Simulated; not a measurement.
Single-point calculation, with input and output: BaCeO$_{3}$

System: BaCeO$_{3}$ (5 atoms in the cell).
Method: DFT PBEsol, scalar-relativistic, plane waves, PAW, no spin polarisation.

It belongs to a series of runs on one base structure; here: volume 17.203 Å³/atom. Figures and captions count atoms from 1; the log counts them from 0 in places.

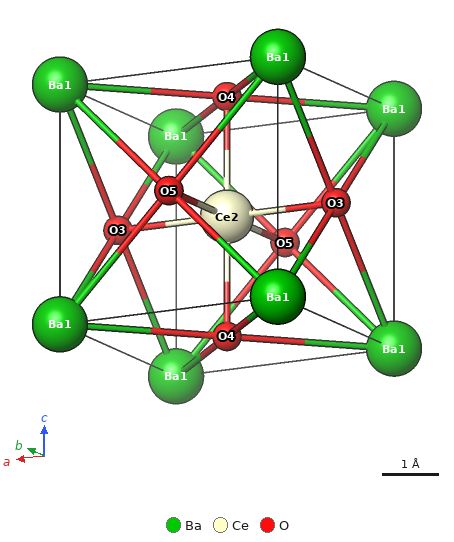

**Figure 1.** The structure (ball-and-stick view of the cell of the calculation, seen at an oblique angle; atoms are numbered from 1 in the order of the input).

**The input**
```yaml
crystal:
  lattice:
    - [4.4142600889, 0.0, 0.0]
    - [0.0, 4.4142600889, 0.0]
    - [0.0, 0.0, 4.4142600889]
  atoms:
    - { symbol: Ba, position: [0.0, 0.0, 0.0] }
    - { symbol: Ce, position: [0.5, 0.5, 0.5] }
    - { symbol: O, position: [0.0, 0.5, 0.5] }
    - { symbol: O, position: [0.5, 0.5, 0.0] }
    - { symbol: O, position: [0.5, 0.0, 0.5] }
basis:
  ecutwfc: 420
  ecutrho_ratio: 4
kpoints:
  mp_grid: { grid: [6, 6, 6] }
hamiltonian:
  xc: pbesol
scf:
  occupations: { method: gaussian, width: 0.05 }
output:
  forces: true
  stress: true
  eigenvalues: true
```

Run as:
```bash
dft run input.yaml --threads 4 --pin off --max-ram 8192MiB --backend cpu --events-out ev --progress --plain --runs-dir out
```

**The program's output**
```
band count auto-derived: 30 (N_el = 40.0; filled up to band 20; 25 by the electrons, moments and atoms)
Engine: dft, x86_64-unknown-linux-gnu
Pseudopotentials: kind: paw
Pseudopotential: Ba, paw, valence charge 10, recommended cutoff 420 eV (normal), Ba.paw
Pseudopotential: Ce, paw, valence charge 12, recommended cutoff 420 eV (normal), Ce.paw
Pseudopotential: O, paw, valence charge 6, recommended cutoff 420 eV (normal), O.paw
Functional definition: PBEsol
  exchange = pbesol_x
  correlation = pbesol_c
Crystal: 5 atoms, lattice volume = 86.015 Å³
Basis set: ecut = 420 eV, 1743 PW (Γ), exchange–correlation on 60×60×60 points (8 copies of the dense FFT grid, shifted against one another)
Bands: 30, of which v1, the nominal top of the filled ones, is band 20 counted from 1 (19 counted from 0)
Symmetry: 48 space group operations
Space group: Pm-3m (ITA 221), of the structure as read, at distance tolerance 4.4e-5 Å
k-points: 20 of 216
Non-local potential: Ba, projectors of the file, l = 0: 3, l = 1: 2, l = 2: 2, l = 3: 2
Non-local potential: Ce, projectors of the file, l = 0: 3, l = 1: 2, l = 2: 2, l = 3: 3
Non-local potential: O, projectors of the file, l = 0: 2, l = 1: 2, l = 2: 1
PAW form: soft (Blöchl's): semilocal exchange-correlation on the pseudo side does not see the compensation charge
PAW frozen core: Ba, regenerated for the run's functional, and the local potential with it (the file was generated under x = pbe(κ = 0.804, μ = 0.2195149727645171), c = pbe(β = 0.06672455060314922))
PAW frozen core: Ce, regenerated for the run's functional, and the local potential with it (the file was generated under x = pbe(κ = 0.804, μ = 0.2195149727645171), c = pbe(β = 0.06672455060314922))
PAW frozen core: O, regenerated for the run's functional, and the local potential with it (the file was generated under x = pbe(κ = 0.804, μ = 0.2195149727645171), c = pbe(β = 0.06672455060314922))
PAW one-centre angular grid: Ba, 194 points (default); XC on 64 Gauss nodes
PAW one-centre angular grid: Ce, 590 points (default); XC on 64 Gauss nodes
PAW one-centre angular grid: O, 110 points (default); XC on 64 Gauss nodes
Initial density: superposition of atomic densities (neutral atoms: chi_scale 0, normalization atom), corrected by the library's trained network
Initial wavefunctions: pseudopotential atomic-orbital guess
Functional: x = pbesol(κ = 0.804, μ = 0.12345679012345678), c = pbesol(β = 0.046)
SCF iter   1: F=—  HF=-14038.136938 eV  |F-HF|=—  |Δ(HF+E_count)|=         —  Δρ=1.54e-2  dr2=1.87e-1  ethr=1.77e-3  ⟨swp⟩=8.7  Hψ=3246  notcnv=0
preconditioner: auto → Resta (q_TF=auto, 2.401 Å⁻¹)  ε∞=5.4  [insulator: Δε(μ)=2.237 eV  Ē_g=11.419 eV  σ=0.050 eV  W_gap=1.00  n_scr=18 (ndim 8)  ℏωp=24.0 eV  f_vac=0.003  D(μ)=0.00/eV (n_scr^D=0)  ε∞_Penn≈5.4]
SCF iter   2: F=—  HF=-14038.099423 eV  |F-HF|=—  |Δ(HF+E_count)|=   3.75e-2  Δρ=3.25e-3  dr2=1.01e-2  ethr=4.67e-4  ⟨swp⟩=2.0  Hψ=1058  notcnv=0  defer=61
SCF iter   3: F=—  HF=-14038.098076 eV  |F-HF|=—  |Δ(HF+E_count)|=   1.35e-3  Δρ=1.29e-3  dr2=1.03e-3  ethr=2.52e-5  ⟨swp⟩=2.2  Hψ=826  notcnv=0  defer=63
SCF iter   4: F=—  HF=-14038.097955 eV  |F-HF|=—  |Δ(HF+E_count)|=   1.21e-4  Δρ=1.62e-4  dr2=1.97e-5  ethr=2.56e-6  ⟨swp⟩=2.6  Hψ=1053  notcnv=0  defer=63
SCF iter   5: F=—  HF=-14038.097735 eV  |F-HF|=—  |Δ(HF+E_count)|=   2.20e-4  Δρ=3.82e-5  dr2=1.06e-6  ethr=4.92e-8  ⟨swp⟩=2.0  Hψ=900  notcnv=0  defer=63
SCF iter   6: F=-14038.097735 eV  HF=-14038.097735 eV  |F-HF|=3.12e-8  |Δ(HF+E_count)|=   3.27e-7  Δρ=6.42e-6  dr2=8.79e-8  ethr=2.50e-10  ⟨swp⟩=10.4  Hψ=3171  notcnv=0
SCF 1 converged in 6 iterations: F = -14038.097735 eV  dr2 = 8.79e-8
  greatest PAW one-centre occupation: 0.989 electrons in one spin orbital (limit 2), on the Ce atom at site 1 (counted from 0), in its partial waves of l = 0
SCF converged after 6 iterations
Free energy (F): -14038.097735 eV
Harris-Foulkes:  -14038.097735 eV  (|F-HF|=3.12e-8)
Internal energy: -14038.097735 eV  (E = F + TS)
E sigma→0 (E₀):  -14038.097735 eV
Fermi energy:    10.434289 eV
--- Per-component energies (eV) ---
  E_band       = -30.164566
  E_kinetic    = 1081.451786
  E_local      = -1743.478424  (includes V_loc(G=0)·N_el)
  E_nonlocal   = 141.984848
  E_hartree    = 633.841907
  E_xc         = -616.759056
  E_vxc        = -675.402314  (∫ρ·V_xc dr)
  E_paw        = -10977.888300  (= ΣΔE_a)
  E_vpaw       = -102.420083  (= ΣTr[D̂ρ^β])
  E_aug_tail   = 0.007190  (compensation charges beyond the density's cutoff)
  E_ewald      = -2557.741280
  E_core_change = 0.483592  (= ΣΔE_core)
  E_smearing   = -0.000000  (= −TS)
  E_closure    = -0.000000  (closes the sum)
  Σ components = -14038.097735   (vs F -14038.097735, Δ=0.00e0)
--- Forces (eV/Å), atoms counted from 1 ---
  atom   1  Ba    -0.00000000     0.00000000    -0.00000000
  atom   2  Ce     0.00000000    -0.00000000    -0.00000000
  atom   3  O      0.00000000    -0.00000000     0.00000000
  atom   4  O      0.00000000     0.00000000    -0.00000000
  atom   5  O      0.00000000    -0.00000000    -0.00000000
  max |Σ_I F_I| component: 6.27e-29 eV/Å
--- Stress (GPa, compression-positive) ---
        0.000134       0.000000       0.000000
        0.000000       0.000134      -0.000000
        0.000000      -0.000000       0.000134
  P = ⅓ Tr σ = 0.0001 GPa (0.001 kbar)
--- Band table (eV; the first three rows and the last of 20) ---
  k-point 0: bands = ["-22.8496", "-16.9941", "-6.8961", "-6.8961", "-6.5258", "-6.1631", "-6.1631", "-6.1631", "-2.0408", "-2.0408", "-2.0408", "7.7123", "7.7123", "7.7123", "7.8312", "7.8312", "7.8312", "9.2610", "9.2610", "9.2610", "11.6823", "12.1888", "12.1888", "12.1888", "13.0513", "13.0513", "13.0631", "13.0631", "13.0631", "13.2723"]
  k-point 1: bands = ["-22.8418", "-16.9908", "-7.8112", "-6.8925", "-6.6794", "-6.1500", "-6.1500", "-4.8335", "-2.0444", "-2.0444", "-2.0185", "7.5727", "7.5959", "7.5959", "7.6051", "7.7478", "7.7478", "8.6541", "9.2150", "9.2150", "11.6609", "12.0635", "12.0635", "12.1744", "12.6844", "12.9922", "12.9922", "13.4055", "13.4078", "13.4378"]
  k-point 2: bands = ["-22.8260", "-16.9844", "-8.6210", "-6.8855", "-6.7642", "-6.1235", "-6.1235", "-3.2983", "-2.0522", "-2.0522", "-1.9845", "6.9274", "7.3225", "7.4121", "7.4121", "7.5543", "7.5543", "7.5874", "9.1403", "9.1403", "11.6240", "11.9420", "11.9420", "12.1604", "12.3181", "12.9737", "12.9737", "13.8628", "14.1422", "14.1551"]
  k-point 19: bands = ["-22.7578", "-16.9409", "-8.8938", "-8.8938", "-8.8938", "-2.4968", "-2.4968", "-2.4968", "-2.3809", "-2.3809", "-2.3809", "5.8338", "5.8338", "6.4939", "6.4939", "6.4939", "7.2760", "8.7624", "8.7624", "8.7624", "11.6083", "11.7284", "11.7284", "11.7284", "11.7872", "11.7872", "11.7872", "14.5973", "14.5973", "14.5973"]
```

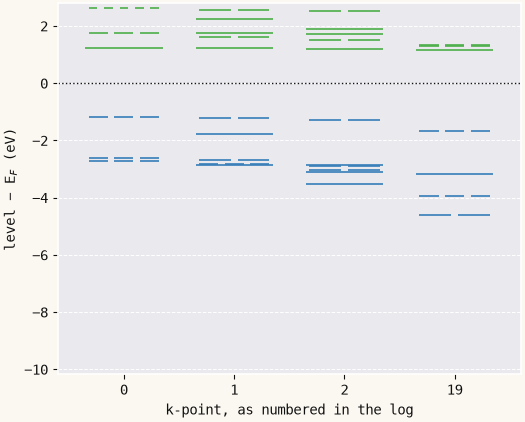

**Figure 2.** Kohn–Sham levels near the Fermi level (dotted) at the few k-points that the log prints; levels within 0.02 eV of each other stand side by side. Among these points the highest filled and lowest empty levels are 2.35 eV apart, which is the gap on the mesh.

**Results in brief**

| quantity | value |
| --- | --- |
| outcome | converged |
| space group (tolerance 0.01 Å) | Pm-3m (221) |
| electrons treated | 40 |
| free energy | −14038.0977 eV |
| Fermi energy | 10.434 eV |
| gap on the k-point mesh | 2.35 eV |
| pressure | 0.00 GPa |
| largest force (length of the vector) | under 0.001 eV/Å |
| hardware | 4 threads of Intel Xeon (Sapphire Rapids), 32 GiB of memory available, shared host |
| wall time | 0.65 s (CPU time 1.9 s) |
| peak memory | 0.49 GiB |
